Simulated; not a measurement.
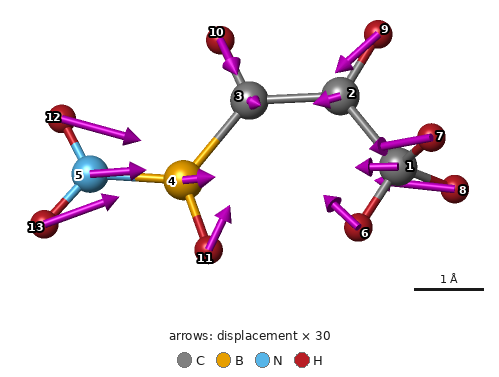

This is a relaxation of C$_{3}$H$_{8}$BN. The starting structure is drawn; purple arrows show the displacements, magnified 30 times. The two geometries are superimposed by the best rigid fit.

Style: ball-and-stick. Shown at a tilt.

The start comes from PBE-D4/def2-SVP.

Level of theory: RKS PBE0-D4/def2-TZVP.

Input file:
```yaml
crystal:
  periodic: [false, false, false]
  atoms:
    - {symbol: C, position_ang: [-1.388301, -0.982964, 1.176009]}
    - {symbol: C, position_ang: [-0.690043, 0.342030, 1.147144]}
    - {symbol: C, position_ang: [0.222239, 0.770998, 0.235603]}
    - {symbol: B, position_ang: [0.758093, -0.018446, -0.995263]}
    - {symbol: N, position_ang: [1.696740, 0.571001, -1.859991]}
    - {symbol: H, position_ang: [-1.083023, -1.641456, 0.342029]}
    - {symbol: H, position_ang: [-2.491060, -0.845509, 1.131399]}
    - {symbol: H, position_ang: [-1.189603, -1.511302, 2.134278]}
    - {symbol: H, position_ang: [-0.970987, 1.026282, 1.972539]}
    - {symbol: H, position_ang: [0.613325, 1.794760, 0.404717]}
    - {symbol: H, position_ang: [0.402889, -1.154844, -1.264708]}
    - {symbol: H, position_ang: [2.061407, 1.516813, -1.730933]}
    - {symbol: H, position_ang: [2.078823, 0.097937, -2.678122]}
basis:
  gaussian: {orbitals: def2-TZVP}
hamiltonian: {xc: pbe0, dispersion: d4}
relax: {f_tol: 0.005, max_steps: 150}
```

Question: Atoms of which element are displaced furthest, and by how much?

Answer: Hydrogen: up to 0.041 Å, against 0.028 Å for nitrogen.

Question: Describe the change and its energy.

Answer: The largest moves after the best rigid fit, 0.041 Å, are those of H8 and H12. Largest moves by element: H 0.041 Å, N 0.028 Å, C 0.022 Å, B 0.017 Å. Near-neighbour distances that change, for instance: B4–H11 1.221 → 1.199 Å, C2–C3 1.359 → 1.339 Å, C1–H6 1.106 → 1.089 Å, C1–H7 1.112 → 1.095 Å. Over 4 geometry steps the energy falls by 1.34 kcal/mol. Largest force component: 0.62 eV/Å at the start, 0.0048 eV/Å at the end.

Timing: a run of the PBE0-D4/def2-TZVP relaxation behind this (13 atoms in its input) took 19 s on 4 threads of Intel Xeon Platinum 8488C. The host was shared, so the time is rough. The program was a development build.
